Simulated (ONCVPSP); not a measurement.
## In: pseudopotential generation

System: indium (In, Z = 49), core [Kr] 4d10, reference valence 5s1 (an ion of charge +2), valence charge 3.
Method: ONCV potential, PBE, scalar-relativistic, made with ONCVPSP 4.0.1.

### The input
```
# ATOM AND REFERENCE CONFIGURATION
# atsym  z   nc   nv     iexc    psfile
  In 49.00    9    1        4      upf
#
#   n    l    f
    1    0    2.00
    2    0    2.00
    2    1    6.00
    3    0    2.00
    3    1    6.00
    3    2   10.00
    4    0    2.00
    4    1    6.00
    4    2   10.00
    5    0    1.00
#
# PSEUDOPOTENTIAL AND OPTIMIZATION
# lmax
    2
#
#   l,   rc,      ep,       ncon, nbas, qcut
    0    2.05    0.00    4    7    2.60
    1    1.80    0.14    3    6    4.70
    2    1.60    0.08    4    7    6.80
#
# LOCAL POTENTIAL
# lloc, lpopt,  rc(5),   dvloc0
    4    5    1.15    0.00
#
# VANDERBILT-KLEINMAN-BYLANDER PROJECTORs
# l, nproj, debl
    0    1    3.00
    1    2    3.40
    2    2    2.30
#
# MODEL CORE CHARGE
# icmod, fcfact, rcfact
    4    0.70    0.00
#
# LOG DERIVATIVE ANALYSIS
# epsh1, epsh2, depsh
   -2.00    5.00    0.02
#
# OUTPUT GRID
# rlmax, drl
    6.00    0.01
#
# TEST CONFIGURATIONS
# ncnf
    4
# nvcnf
#   n    l    f
    2
    5    0    2.00
    5    1    1.00
#
    1
    5    0    2.00
#
    2
    5    0    2.00
    5    1    0.50
#
    2
    5    0    0.00
    5    1    3.00
#
```

Hardware: 1 CPU thread, shared host.

Launched with:
```bash
oncvpsp.x < In.dat > In.out
```

### Output (extracts)
```
ONCVPSP  (Optimized Norm-Conservinng Vanderbilt PSeudopotential)
scalar-relativistic version 4.0.1

#   n    l    f        energy (Ha)
    1    0    2.00    -1.0206244E+03
    2    0    2.00    -1.5338008E+02
    2    1    6.00    -1.3773239E+02
    3    0    2.00    -2.9642801E+01
    3    1    6.00    -2.4518734E+01
    3    2   10.00    -1.6564990E+01
    4    0    2.00    -5.0610677E+00
    4    1    6.00    -3.5349975E+00
    4    2   10.00    -1.3424436E+00
    5    0    1.00    -8.6991953E-01

Reference configufation results
  iterations    23
  all-electron total energy (Ha)   -5.88073196D+03

Begin loop to  construct optimized pseudo wave functions
and semi-local pseudopoentials for all angular momenta

Calculating optimized projector #   1

 for l=   0

    Fraction of norm inside rc  0.388506
    Optimizing pswf for qcut=   2.60 a_B^-1,  ecut=   3.39 Ha
    Residual kinetic energy error=  1.65D-02 Ha

    Energy error per electron        Cutoff
         Ha          eV             Ha
         0.01000     0.27211        4.01
         0.00100     0.02721       19.59
         0.00010     0.00272       26.55
         0.00001     0.00027       30.70

WARNING wellstate: moderately localized bound state found for n= 5 l=  1
WARNING scattering state with energy  0.05000000
WARNING will be used for the first projector

   Wellstate for l =  1  n =  6
     eigenvalue =   0.0500
     asymptotic potential =   0.5500
     half-point radius =  4.9106

   Wellstate for l =  1  n =  8
     eigenvalue =   3.4500
     asymptotic potential =   3.9500
     half-point radius =  3.8350

Calculating optimized projector #   1

 for l=   1

    Fraction of norm inside rc  0.082124
    Optimizing pswf for qcut=   4.71 a_B^-1,  ecut=  11.09 Ha
    Residual kinetic energy error=  2.83D-04 Ha

    Energy error per electron        Cutoff
         Ha          eV             Ha
         0.01000     0.27211        3.40
         0.00100     0.02721        6.10
         0.00010     0.00272       32.10
         0.00001     0.00027       67.56

Calculating optimized projector #   2

 for l=   1

    Fraction of norm inside rc  0.063059
    Optimizing pswf for qcut=   4.71 a_B^-1,  ecut=  11.09 Ha
    Residual kinetic energy error=  2.03D-02 Ha

    Energy error per electron        Cutoff
         Ha          eV             Ha
         0.01000     0.27211       22.97
         0.00100     0.02721       50.83
         0.00010     0.00272       95.34

   Wellstate for l =  2  n =  5
     eigenvalue =   0.0800
     asymptotic potential =   0.5800
     half-point radius =  2.8776

   Wellstate for l =  2  n =  6
     eigenvalue =   2.3800
     asymptotic potential =   2.8800
     half-point radius =  2.7098

Calculating optimized projector #   1

 for l=   2

    Fraction of norm inside rc  0.077012
    Optimizing pswf for qcut=   6.80 a_B^-1,  ecut=  23.10 Ha
    Residual kinetic energy error=  3.52D-03 Ha
 ERROR pspot:  first pseudo wave function has node,          program will stop
 ERROR pspot: try changing psp parameters for this l
```

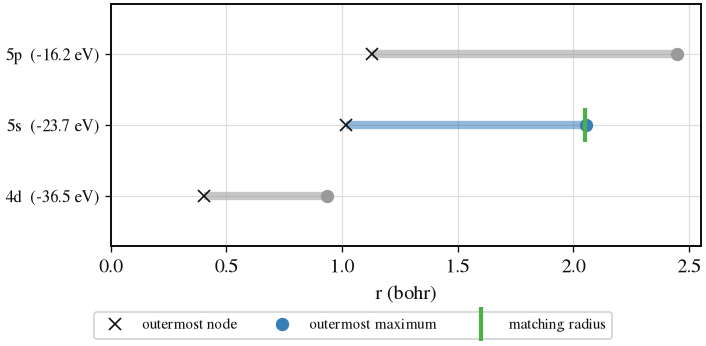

*Outer shells of the all-electron reference atom: each bar runs from the outermost node (or the nucleus) to the outermost maximum of u(r); the tick is the radius chosen for the pseudo-wave. Shells without a tick have no pseudo-wave of their own. Levels, nodes and maxima are from ld1.x, scalar-relativistic.*

- Radii against the shells: 5s: 2.05 bohr, between node and maximum.

### What the run reported

- outcome: ended with an error
- wall time: 0.69 s

### Diagnosis

The generator stopped with the message “ERROR pspot: first pseudo wave function has node, program will stop”. In words: the optimised pseudo-wave of the first projector has a node, so the radial equation cannot be inverted for a potential. It was at work on the d channel when it stopped.
